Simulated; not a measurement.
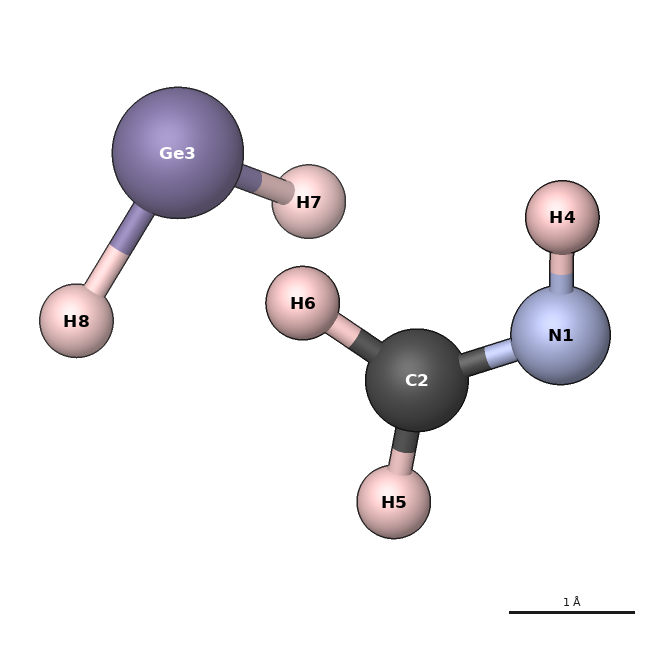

Computed geometry: PBE0-D4/def2-TZVP optimisation. No frequency run is at hand to confirm it as a minimum.

### What is the geometry at Ge3?

Ge3 has 2 neighbours (H7 at 1.59, H8 at 1.59 Å); the arrangement is bent.

### How are the neighbours of atom 2 arranged?

C2 has 3 neighbours (N1 at 1.25, H5 at 1.09, H6 at 1.13 Å); the arrangement is trigonal planar.

### How are the neighbours of atom 1 arranged?

N1 has 2 neighbours (C2 at 1.25, H4 at 1.02 Å); the arrangement is bent.

The PBE0-D4/def2-TZVP run behind this (8 atoms in its input) took 89 s (wall time) on 2 threads of Arm Neoverse V1. The host was shared, and the program was a development build.
